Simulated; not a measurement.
# Layer-resolved density of states of Ti₂C(OH)₂ MXene monolayer

The density of states of Ti₂C(OH)₂ MXene monolayer, projected onto the atoms of each layer (PBEsol-D3(BJ), 54 × 54 k-points in the plane). Symbols along the top name the layers, the dashed line is the Fermi level. The brightest or darkest 1 % of values share one colour.

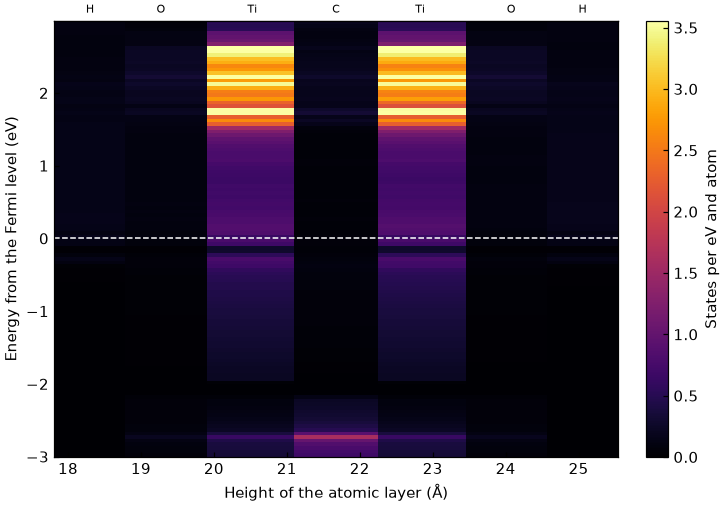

Within 1 eV of the Fermi level the Ti layers at 20.5 and 22.8 Å have the most states, 0.63 per eV and atom, and several layers, among them the C one at 21.7 Å, the fewest, 0.06. Whether such a sheet can be made isn't tested here.

Values given without a source come from calculations.

Measured cost: 2 min on 4 threads of Arm Neoverse V1, shared host (SCF, bands and DOS, PBEsol-D3(BJ), Ti2H2CO2, 7 atoms, k-mesh 54×54×1, cutoff 420 eV).
